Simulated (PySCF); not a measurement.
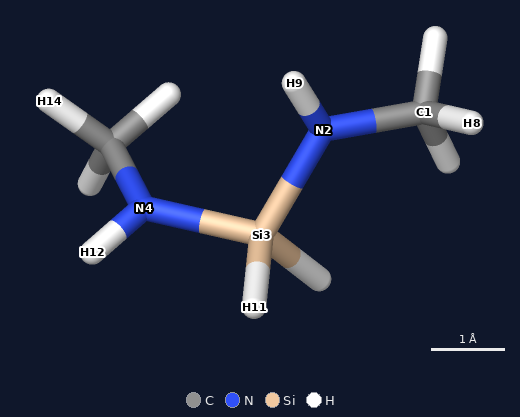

**Figure 1.** The structure (stick view, seen at a tilt; atoms are numbered from 1 in the order of the input). Bond lengths as drawn: C–H 1.09 to 1.10 Å, C–N 1.44 to 1.45 Å, H–N 1.01 Å, H–Si 1.49 Å and N–Si 1.71 Å.

Energy and gradient calculation, with input and output: C2H10N2Si

System: C2H10N2Si.
Method: MP2/6-31G, RHF (PySCF 2.14.0).

The geometry comes from this level: PBE0-D4/def2-TZVP. Figures and captions count atoms from 1; the log counts them from 0 in places.

The input (job.py):
```python
import pyscf.grad
from pyscf import gto, scf, mp

mol = gto.Mole()
mol.atom = '''
C       -0.263600       2.055100      -1.265300
N        0.078600       0.673800      -1.018700
Si      -0.912100      -0.478200      -0.232000
N        0.078400      -1.595100       0.599700
C        1.038700      -1.255700       1.625400
H        0.598000       2.713600      -1.112500
H       -1.038800       2.366800      -0.561500
H       -0.649800       2.234800      -2.276700
H        0.840100       0.333600      -1.584700
H       -1.816400       0.369800       0.603100
H       -1.761000      -1.354700      -1.094200
H       -0.194900      -2.564000       0.588600
H        1.344200      -0.214500       1.501700
H        1.942600      -1.868200       1.546200
H        0.642100      -1.367100       2.642700
'''
mol.max_memory = 1860
mol.basis = '6-31g'
mol.verbose = 4
mol.build()

myscf = scf.RHF(mol)
myscf.conv_tol = 1e-10
myscf.kernel()
if not myscf.converged:
    myscf = myscf.newton().run(myscf.mo_coeff, myscf.mo_occ)

pt = mp.MP2(myscf, frozen=9).run()
e_tot = pt.e_tot
print('Final energy', e_tot)
grad = pt.Gradients().kernel()
dip = myscf.dip_moment()
pop, q = myscf.mulliken_pop()
```

Launch command:
```bash
OMP_NUM_THREADS=1 python job.py
```

Log:
```
PySCF version 2.14.0

[INPUT] num. atoms = 15
[INPUT] num. electrons = 50
[INPUT] charge = 0
[INPUT] spin (= nelec alpha-beta = 2S) = 0
[INPUT] symmetry False subgroup None
[INPUT] Mole.unit = angstrom
[INPUT] Symbol           X                Y                Z      unit          X                Y                Z       unit  Magmom
[INPUT]  1 C     -0.263600000000   2.055100000000  -1.265300000000 AA   -0.498131806435   3.883576158594  -2.391070465412 Bohr   0.0
[INPUT]  2 N      0.078600000000   0.673800000000  -1.018700000000 AA    0.148532473391   1.273297462732  -1.925064003094 Bohr   0.0
[INPUT]  3 Si    -0.912100000000  -0.478200000000  -0.232000000000 AA   -1.723619198216  -0.903667032767  -0.438416460899 Bohr   0.0
[INPUT]  4 N      0.078400000000  -1.595100000000   0.599700000000 AA    0.148154528166  -3.014302141294   1.133268756902 Bohr   0.0
[INPUT]  5 C      1.038700000000  -1.255700000000   1.625400000000 AA    1.962858525586  -2.372929094616   3.071560842868 Bohr   0.0
[INPUT]  6 H      0.598000000000   2.713600000000  -1.112500000000 AA    1.130056222490   5.127960811620  -2.102320313579 Bohr   0.0
[INPUT]  7 H     -1.038800000000   2.366800000000  -0.561500000000 AA   -1.963047498198   4.472603791621  -1.061081218943 Bohr   0.0
[INPUT]  8 H     -0.649800000000   2.234800000000  -2.276700000000 AA   -1.227944035742   4.223159943178  -4.302339467797 Bohr   0.0
[INPUT]  9 H      0.840100000000   0.333600000000  -1.584700000000 AA    1.587558917247   0.630412635155  -2.994648989598 Bohr   0.0
[INPUT] 10 H     -1.816400000000   0.369800000000   0.603100000000 AA   -3.432498532660   0.698820720864   1.139693825725 Bohr   0.0
[INPUT] 11 H     -1.761000000000  -1.354700000000  -1.094200000000 AA   -3.327807705359  -2.560011980948  -2.067738325499 Bohr   0.0
[INPUT] 12 H     -0.194900000000  -2.564000000000   0.588600000000 AA   -0.368307621678  -4.845257783385   1.112292796919 Bohr   0.0
[INPUT] 13 H      1.344200000000  -0.214500000000   1.501700000000 AA    2.540169856640  -0.405346253719   2.837801721259 Bohr   0.0
[INPUT] 14 H      1.942600000000  -1.868200000000   1.546200000000 AA    3.670981969580  -3.530386345912   2.921894533802 Bohr   0.0
[INPUT] 15 H      0.642100000000  -1.367100000000   2.642700000000 AA    1.213393144583  -2.583444584893   4.993979229388 Bohr   0.0

nuclear repulsion = 246.484431330093
number of shells = 47
number of NR pGTOs = 174
number of NR cGTOs = 69
basis = 6-31g
ecp = {}

******** <class 'pyscf.scf.hf.RHF'> ********
method = RHF
initial guess = minao
damping factor = 0
level_shift factor = 0
DIIS = <class 'pyscf.scf.diis.CDIIS'>
diis_start_cycle = 1
diis_space = 8
diis_damp = 0
SCF conv_tol = 1e-10
SCF conv_tol_grad = None
SCF max_cycles = 50
direct_scf = True
direct_scf_tol = 1e-13
Set gradient conv threshold to 1e-05
Initial guess from minao.
init E= -479.925220399303
  HOMO = -0.239719208961542  LUMO = 0.108153914257176  gap/eV = 9.46611
cycle= 1 E= -479.222400636857  delta_E= 0.703  |g|= 0.337  |ddm|= 3.32
  HOMO = -0.348298014761883  LUMO = 0.169473591713007  gap/eV = 14.08928
cycle= 2 E= -479.259643521039  delta_E= -0.0372  |g|= 0.109  |ddm|= 0.499
  HOMO = -0.362522254113881  LUMO = 0.172277105119035  gap/eV = 14.55263
cycle= 3 E= -479.262798254253  delta_E= -0.00315  |g|= 0.0429  |ddm|= 0.142
  HOMO = -0.354823035067692  LUMO = 0.175850005681712  gap/eV = 14.44035
cycle= 4 E= -479.263283870488  delta_E= -0.000486  |g|= 0.00551  |ddm|= 0.0531
  HOMO = -0.356383039811293  LUMO = 0.175276409055819  gap/eV = 14.46719
cycle= 5 E= -479.263295849295  delta_E= -1.2e-05  |g|= 0.00185  |ddm|= 0.0103
  HOMO = -0.356260887748152  LUMO = 0.175278528239303  gap/eV = 14.46392
cycle= 6 E= -479.26329766177  delta_E= -1.81e-06  |g|= 0.000388  |ddm|= 0.00488
  HOMO = -0.356275745015354  LUMO = 0.175308686131279  gap/eV = 14.46515
cycle= 7 E= -479.263297817781  delta_E= -1.56e-07  |g|= 0.000107  |ddm|= 0.00168
  HOMO = -0.356289543145653  LUMO = 0.175297597616817  gap/eV = 14.46522
cycle= 8 E= -479.263297829566  delta_E= -1.18e-08  |g|= 1.54e-05  |ddm|= 0.000527
  HOMO = -0.356288307217587  LUMO = 0.175298542899125  gap/eV = 14.46521
cycle= 9 E= -479.263297829758  delta_E= -1.92e-10  |g|= 3.88e-06  |ddm|= 5.8e-05
  HOMO = -0.356289056410423  LUMO = 0.175298102315611  gap/eV = 14.46522
cycle= 10 E= -479.263297829771  delta_E= -1.33e-11  |g|= 1.15e-06  |ddm|= 1.56e-05
  HOMO = -0.356288950588689  LUMO = 0.175298117016842  gap/eV = 14.46522
```

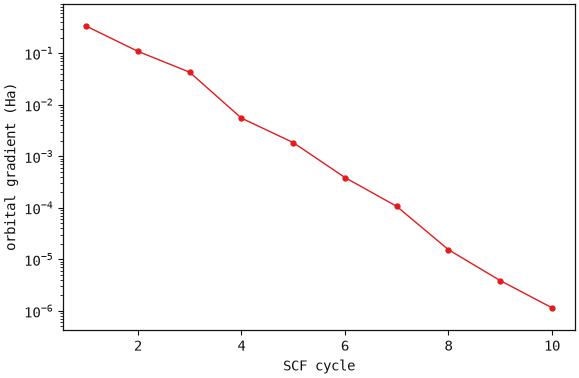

**Figure 2.** Convergence of the self-consistent field: orbital gradient against the SCF cycle. The residual falls at every step.

```
Extra cycle  E= -479.263297829772  delta_E= -4.55e-13  |g|= 6.19e-07  |ddm|= 2.66e-06
converged SCF energy = -479.263297829772

******** <class 'pyscf.mp.mp2.RMP2'> ********
nocc = 16, nmo = 60
frozen orbitals 9
E(RMP2) = -479.716397465732  E_corr = -0.453099635960244
E(SCS-RMP2) = -479.723216156558  E_corr = -0.459918326786511
E_corr(same-spin) = -0.0966937342682099
E_corr(oppo-spin) = -0.356405901692034
Final energy -479.71639746573186
--------------- RMP2 gradients ---------------
         x                y                z
0 C     0.0024088886    -0.0175175179     0.0019052327
1 N    -0.0179495013    -0.0071560018     0.0150427062
2 Si     0.0313841600     0.0004637457     0.0012172771
3 N    -0.0048366487     0.0240010886    -0.0084020244
4 C    -0.0126441567    -0.0039527008    -0.0115393697
5 H    -0.0028487147    -0.0023186528    -0.0003901814
6 H     0.0029444410    -0.0015697010    -0.0028573792
7 H     0.0015316616    -0.0010494223     0.0037018076
8 H    -0.0067537777     0.0024018112     0.0016427289
9 H     0.0050838850    -0.0043605783    -0.0035615976
10 H     0.0050535151     0.0048294945     0.0037689065
11 H    -0.0003019170     0.0073606213     0.0022602229
12 H    -0.0013521286    -0.0037638531     0.0008057628
13 H    -0.0030093854     0.0021857996     0.0003974319
14 H     0.0012896788     0.0004458669    -0.0039915241
----------------------------------------------
Dipole moment(X, Y, Z, Debye):  0.55820, -0.10589, -0.02554
 ** Mulliken pop  **
pop of  0 C 1s            1.99756
pop of  0 C 2s            0.65592
pop of  0 C 3s            0.64191
pop of  0 C 2px           0.71115
pop of  0 C 2py           0.61555
pop of  0 C 2pz           0.71053
pop of  0 C 3px           0.36229
pop of  0 C 3py           0.14538
pop of  0 C 3pz           0.35229
pop of  1 N 1s            1.99765
pop of  1 N 2s            0.72220
pop of  1 N 3s            0.94025
pop of  1 N 2px           0.83801
pop of  1 N 2py           0.75512
pop of  1 N 2pz           0.91661
pop of  1 N 3px           0.65472
pop of  1 N 3py           0.49895
pop of  1 N 3pz           0.77939
pop of  2 Si 1s           1.99972
pop of  2 Si 2s           1.99841
pop of  2 Si 3s           0.87640
pop of  2 Si 4s           0.08454
pop of  2 Si 2px          1.99198
pop of  2 Si 2py          1.99200
pop of  2 Si 2pz          1.99195
pop of  2 Si 3px          0.52576
pop of  2 Si 3py          0.54643
pop of  2 Si 3pz          0.52243
pop of  2 Si 4px         -0.00788
pop of  2 Si 4py         -0.03084
pop of  2 Si 4pz          0.04881
pop of  3 N 1s            1.99764
pop of  3 N 2s            0.72350
pop of  3 N 3s            0.93645
pop of  3 N 2px           0.85840
pop of  3 N 2py           0.77200
pop of  3 N 2pz           0.87901
pop of  3 N 3px           0.66998
pop of  3 N 3py           0.55024
pop of  3 N 3pz           0.70979
pop of  4 C 1s            1.99755
pop of  4 C 2s            0.65612
pop of  4 C 3s            0.64063
pop of  4 C 2px           0.66304
pop of  4 C 2py           0.71535
pop of  4 C 2pz           0.65949
pop of  4 C 3px           0.25309
pop of  4 C 3py           0.37204
pop of  4 C 3pz           0.23329
pop of  5 H 1s            0.54045
pop of  5 H 2s            0.30579
pop of  6 H 1s            0.53906
pop of  6 H 2s            0.30408
pop of  7 H 1s            0.54227
pop of  7 H 2s            0.31666
pop of  8 H 1s            0.50763
pop of  8 H 2s            0.13489
pop of  9 H 1s            0.51220
pop of  9 H 2s            0.74282
pop of  10 H 1s           0.51221
pop of  10 H 2s           0.73416
pop of  11 H 1s           0.50901
pop of  11 H 2s           0.13771
pop of  12 H 1s           0.53780
pop of  12 H 2s           0.29535
pop of  13 H 1s           0.54027
pop of  13 H 2s           0.30620
pop of  14 H 1s           0.54178
pop of  14 H 2s           0.31685
 ** Mulliken atomic charges  **
charge of    0C =     -0.19257
charge of    1N =     -1.10291
charge of    2Si =      1.46029
charge of    3N =     -1.09701
charge of    4C =     -0.19061
charge of    5H =      0.15375
charge of    6H =      0.15687
charge of    7H =      0.14107
charge of    8H =      0.35749
charge of    9H =     -0.25502
charge of   10H =     -0.24637
charge of   11H =      0.35328
charge of   12H =      0.16685
charge of   13H =      0.15353
charge of   14H =      0.14136
```

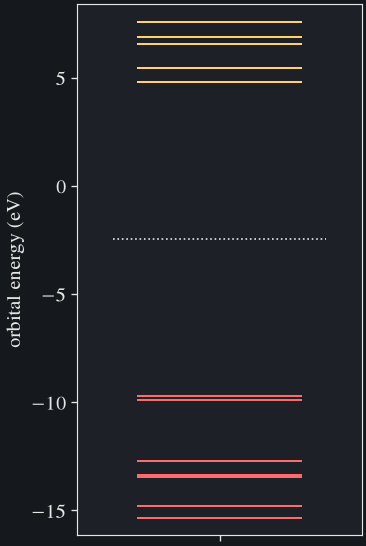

**Figure 3.** Orbital energies near the frontier (SCF reference); the dotted line parts filled from empty levels, and levels within 0.02 eV of each other stand side by side. Highest filled −9.70 eV, lowest empty 4.77 eV, 14.47 eV apart.

Key numbers:

```csv
quantity,value
outcome,converged
total energy,−479.716397 hartree
SCF energy,−479.263298 hartree
correlation energy,−0.453100 hartree
basis functions,69
largest force,1.615 eV/Å
HOMO of the SCF reference,−9.70 eV
LUMO of the SCF reference,4.77 eV
hardware,"1 thread of Arm Neoverse V2, 24 GiB of memory available, shared host"
wall time,11 s
peak memory,0.29 GiB
```
